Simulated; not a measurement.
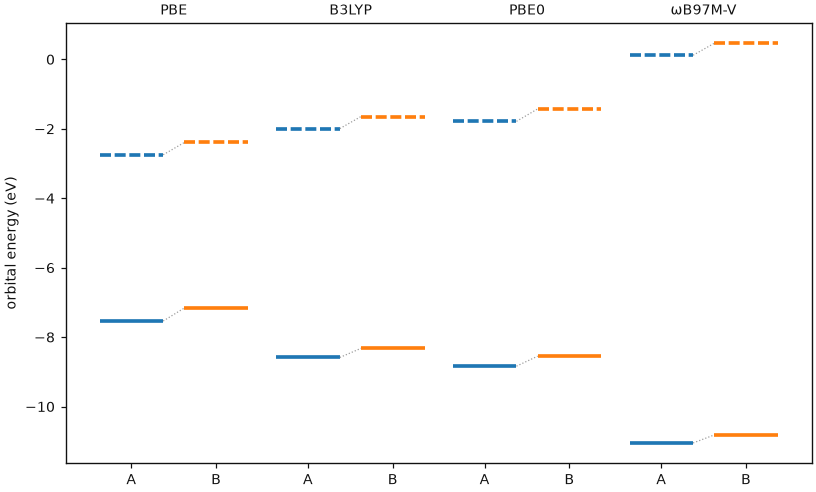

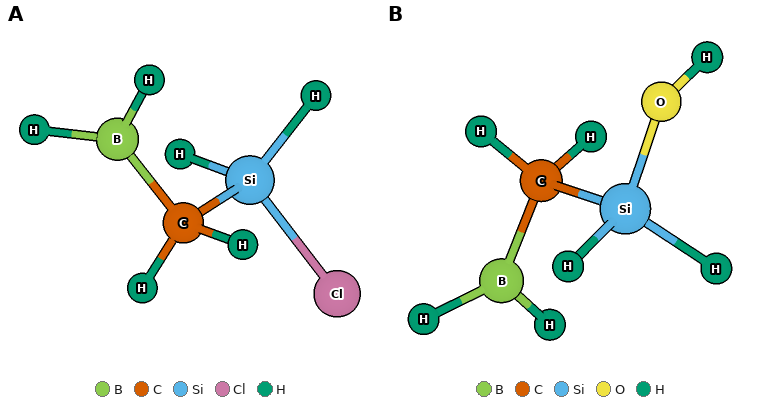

One change: A, CH₆BClSi (SMILES BC[SiH2]Cl), becomes B, CH₇BOSi (SMILES BC[SiH2]O). Cl on Si is replaced by OH. HOMO (solid) and LUMO (dashed) computed in def2-TZVPP at PBE0-D4/def2-TZVP geometries, both minima by their frequencies, gas phase. Empty levels above zero depend strongly on the basis.

**What does the change do to HOMO and LUMO?**

PBE: the HOMO rises by 0.38 eV, the LUMO rises by 0.35 eV, and the separation goes from 4.79 to 4.77 eV. B3LYP: the HOMO rises by 0.26 eV, the LUMO rises by 0.35 eV, and the separation goes from 6.59 to 6.68 eV. PBE0: the HOMO rises by 0.29 eV, the LUMO rises by 0.36 eV, and the separation goes from 7.05 to 7.12 eV. ωB97M-V: the HOMO rises by 0.23 eV, the LUMO rises by 0.35 eV, and the separation goes from 11.17 to 11.28 eV.

**Do the functionals agree on the effect?**

They agree on the direction for both levels; the HOMO shift lies between 0.23 and 0.38 eV and the LUMO shift between 0.35 and 0.36 eV, while the separations themselves differ by up to 6.5 eV between functionals.

Known limits of this run: one conformer of each flexible molecule.
